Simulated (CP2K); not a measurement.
# C4H4 (methylenecyclopropene): PM6

What is the vertical ionisation energy of C4H4 (methylenecyclopropene) at PM6? 

Program for the calculation: CP2K 2026.2.

2 further runs of the same task are left out: 1 that didn't finish, 1 set aside as unsound or not needed.

### Step 1. The molecule

C4H4 has 8 atoms, charge 0, and is taken as a singlet. SMILES: `C=C1C=C1`. The coordinates come from a GFN2-xTB relaxation.

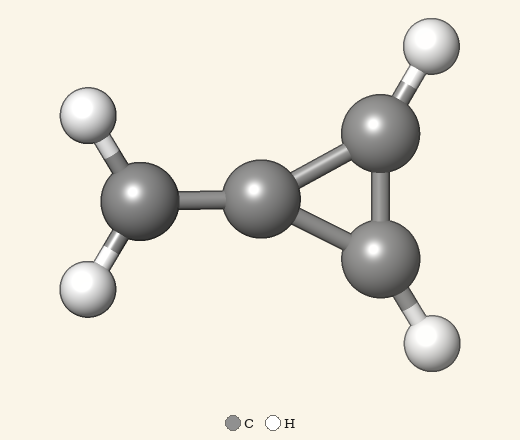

The structure, seen from a chosen angle (carbon grey, hydrogen white).

### Step 2. Energy and forces at PM6

Input file job.inp:

```
&GLOBAL
 PROJECT job
 RUN_TYPE ENERGY_FORCE
 PRINT_LEVEL MEDIUM
&END

&FORCE_EVAL
 METHOD Quickstep
 &DFT
  &QS
   METHOD PM6
   EPS_DEFAULT 1.0E-10
   &SE
    &COULOMB
     CUTOFF [angstrom] 50
     RC_RANGE [angstrom] 0
    &END
    &EXCHANGE
     CUTOFF [angstrom] 50
     RC_RANGE [angstrom] 0
    &END
   &END
  &END
  &POISSON
   PERIODIC NONE
   POISSON_SOLVER ANALYTIC
  &END
  &SCF
   SCF_GUESS ATOMIC
   EPS_SCF 1.0E-07
   MAX_SCF 80
   ADDED_MOS 2
   &DIAGONALIZATION
    ALGORITHM STANDARD
   &END
   &MIXING
    METHOD DIRECT_P_MIXING
    ALPHA 0.4
   &END
  &END
  &PRINT
   &MOMENTS
    PERIODIC F
    REFERENCE COM
    MAX_MOMENT 1
   &END
   &MO ON
    ENERGIES T
    OCCUPATION_NUMBERS T
    NDIGITS 6
    &EACH
     QS_SCF 0
    &END
    ADD_LAST NUMERIC
   &END
   &HIRSHFELD OFF
   &END
  &END
 &END
 &SUBSYS
  &CELL
   ABC 14.1 14.5 10.4
   PERIODIC NONE
  &END
  &COORD
   SCALED T
   C    0.42928617   0.58591793   0.48562019
   C    0.48139965   0.51189655   0.49982019
   C    0.57168830   0.46498138   0.51369904
   C    0.49434504   0.41325103   0.51416731
   H    0.35316348   0.58200552   0.47974327
   H    0.46067270   0.65345241   0.47934519
   H    0.64683652   0.46951172   0.51939615
   H    0.46333794   0.34654759   0.52065481
  &END
 &END
 &PRINT
  &FORCES ON
  &END
 &END
&END
```

The run is started by

```bash
$ OMP_NUM_THREADS=1 cp2k.psmp -i job.inp -o job.out
```

What it wrote (excerpt; [...] marks lines left out):

```text
CP2K| version string:                                       CP2K version 2026.2
[...]
 GLOBAL| Method name                                                        CP2K
[...]
 GLOBAL| Run type                                                   ENERGY_FORCE
[...]
                             - Atoms:                                          8
[...]
                             - Spherical basis functions:                     20
[...]
 Number of electrons:                                                         20
[...]
     1 P_Mix/Diag. 0.40E+00    0.0     0.88183247       -13.8195607452 -1.38E+01
[...]
    21 DIIS/Diag.  0.53E-07    0.0     0.00000005       -19.8777895334 -4.97E-14
  *** SCF run converged in    21 steps ***
  Core-core repulsion energy [eV]:                           1151.49668318372869
  Core Hamiltonian energy [eV]:                              -864.51558809652977
  Two-electron integral energy [eV]:                        -1655.76651260118797
  Electronic energy [eV]:                                   -1692.39884439712364
  Total energy [eV]:                                         -540.90216121339506
  Atomic reference energy [eV]:                               544.47354226564255
  Heat of formation [kcal/mol]:                                82.35801010650100
[...]
 SE_DIPOLE| Moment [Debye]         -0.63450435       0.92005302      -0.12976431
 SE_DIPOLE| Derivative [a.u.]       0.00000000       0.00000000       0.00000000
 ENERGY| Total FORCE_EVAL ( QS ) energy [hartree]            -19.877789533407718
 FORCES| Atomic forces [hartree/bohr]
 FORCES|   Atom     x               y               z               |f|
 FORCES|      1 -2.10711559E-03  2.85518601E-03 -3.82682881E-04   3.56909925E-03
 FORCES|      2  7.12562218E-04 -4.72897507E-04  1.25904595E-04   8.64424048E-04
 FORCES|      3  2.24768029E-02  2.50854655E-03  1.13829811E-03   2.26449817E-02
 FORCES|      4 -1.02400971E-02 -2.06496331E-02  1.41389001E-03   2.30925534E-02
 FORCES|      5 -1.79551855E-03  3.40503630E-03 -4.34436765E-04   3.87387330E-03
 FORCES|      6 -2.54590431E-03  2.93822865E-03 -4.82536844E-04   3.91760873E-03
 FORCES|      7 -6.38532739E-03  2.44735928E-03 -6.36332031E-04   6.86781565E-03
 FORCES|      8 -1.15402206E-04  6.96817385E-03 -7.42104194E-04   7.00852931E-03
 FORCES| Sum    -3.26128013E-16  2.16840434E-16 -2.77555756E-17
 FORCES| Total atomic force                                       3.92618934E-16
[...]
```

Run time: 1.2 s. Hardware: 1 thread of Intel Xeon Platinum 8488C (Sapphire Rapids), shared host; peak memory 0.19 GiB.

### Step 3. The doublet cation at the same level

Input file job.inp:

```
&GLOBAL
   PROJECT job
   RUN_TYPE ENERGY_FORCE
   PRINT_LEVEL MEDIUM
&END GLOBAL
&FORCE_EVAL
   METHOD QUICKSTEP
   &DFT
      CHARGE 1
      MULTIPLICITY 2
      SPIN_POLARIZED T
      &QS
         METHOD PM6
         EPS_DEFAULT 1.0E-10
         &SE
            &COULOMB
               CUTOFF [angstrom] 50
               RC_RANGE [angstrom] 0
            &END COULOMB
            &EXCHANGE
               CUTOFF [angstrom] 50
               RC_RANGE [angstrom] 0
            &END EXCHANGE
         &END SE
      &END QS
      &POISSON
         PERIODIC NONE
         POISSON_SOLVER ANALYTIC
      &END POISSON
      &SCF
         SCF_GUESS ATOMIC
         EPS_SCF 1.0E-07
         MAX_SCF 100
         &DIAGONALIZATION
            ALGORITHM STANDARD
         &END DIAGONALIZATION
         &MIXING
            METHOD DIRECT_P_MIXING
            ALPHA 0.4
         &END MIXING
      &END SCF
      &PRINT
         &MOMENTS
            PERIODIC F
            REFERENCE COM
            MAX_MOMENT 1
         &END MOMENTS
         &MO ON
            ENERGIES T
            OCCUPATION_NUMBERS T
            NDIGITS 6
            &EACH
               QS_SCF 0
            &END EACH
            ADD_LAST NUMERIC
         &END MO
         &HIRSHFELD OFF
         &END HIRSHFELD
      &END PRINT
   &END DFT
   &SUBSYS
      &CELL
         ABC [angstrom] 14.1 14.5 10.4
         PERIODIC NONE
      &END CELL
      &COORD
         SCALED T
         C    0.42928617   0.58591793   0.48562019
         C    0.48139965   0.51189655   0.49982019
         C    0.57168830   0.46498138   0.51369904
         C    0.49434504   0.41325103   0.51416731
         H    0.35316348   0.58200552   0.47974327
         H    0.46067270   0.65345241   0.47934519
         H    0.64683652   0.46951172   0.51939615
         H    0.46333794   0.34654759   0.52065481
      &END COORD
   &END SUBSYS
   &PRINT
      &FORCES ON
      &END FORCES
   &END PRINT
&END FORCE_EVAL
```

The run is started by

```bash
$ OMP_NUM_THREADS=1 cp2k.psmp job.inp > job.out
```

What it wrote (excerpt; [...] marks lines left out):

```text
CP2K| version string:                                       CP2K version 2026.2
[...]
 GLOBAL| Method name                                                        CP2K
[...]
 GLOBAL| Run type                                                   ENERGY_FORCE
[...]
                             - Atoms:                                          8
[...]
                             - Spherical basis functions:                     20
[...]
 Number of electrons:                                                         10
[...]
     1 P_Mix/Diag. 0.40E+00    0.0     0.45109613       -13.4330625783 -1.34E+01
[...]
    24 DIIS/Diag.  0.53E-07    0.0     0.00000010       -19.5505308221 -5.68E-14
  *** SCF run converged in    24 steps ***
  Core-core repulsion energy [eV]:                           1151.49668318372869
  Core Hamiltonian energy [eV]:                              -830.10422447816416
  Two-electron integral energy [eV]:                        -1706.77891501090039
  Electronic energy [eV]:                                   -1683.49368198361435
  Total energy [eV]:                                         -531.99699879988577
  Atomic reference energy [eV]:                               544.47354226564255
  Heat of formation [kcal/mol]:                               287.71595016453279
[...]
 ENERGY| Total FORCE_EVAL ( QS ) energy [hartree]            -19.550530822110598
 FORCES| Atomic forces [hartree/bohr]
 FORCES|   Atom     x               y               z               |f|
 FORCES|      1 -3.99132070E-02  5.80832903E-02 -8.00323797E-03   7.09280236E-02
 FORCES|      2  7.08042648E-02 -1.02583476E-01  1.42314995E-02   1.25455765E-01
 FORCES|      3  3.22678791E-02  4.29326720E-02 -2.17932729E-03   5.37510913E-02
 FORCES|      4 -5.15659854E-02 -1.53519143E-02 -1.63094454E-03   5.38274289E-02
 FORCES|      5 -1.37446758E-02  3.23835215E-03 -1.18519069E-03   1.41706639E-02
 FORCES|      6  1.93271455E-03  1.40079315E-02 -1.21552826E-03   1.41927812E-02
 FORCES|      7  6.59559835E-03  4.20836356E-03 -1.31575348E-05   7.82383631E-03
 FORCES|      8 -6.37658861E-03 -4.53521956E-03 -4.11324689E-06   7.82490356E-03
 FORCES| Sum    -1.38777878E-16  4.33680869E-17  7.28583860E-17
 FORCES| Total atomic force                                       1.62629748E-16
[...]
```

Run time: 1.2 s. Hardware: 1 thread of Intel Xeon Platinum 8488C (Sapphire Rapids), shared host; peak memory 0.19 GiB.

### Step 4. Results

Level: PM6.

| quantity | value |
| --- | --- |
| singlet C4H4: total energy | -19.87779 Eh |
| singlet C4H4: dipole moment | 1.13 D |
| singlet C4H4: HOMO energy | -9.28 eV |
| singlet C4H4: LUMO energy | 0.35 eV |
| singlet C4H4: HOMO–LUMO gap | 9.63 eV |
| singlet C4H4: heat of formation at this unrelaxed shape | 82.4 kcal/mol |
| singlet C4H4: largest force on an atom | 1.187 eV/Å |
| doublet cation: total energy | -19.55053 Eh |
| doublet cation: HOMO energy (highest over α and β) | -16.50 eV |
| doublet cation: heat of formation at this unrelaxed shape | 287.7 kcal/mol |
| doublet cation: largest force on an atom | 6.451 eV/Å |
| vertical ionisation energy (to the doublet cation) | 8.905 eV |

In words: The vertical ionisation energy comes to 8.91 eV (859 kJ/mol). The largest force (singlet C4H4) is 1.19 eV/Å: the shape isn't a stationary point for this species at this level.
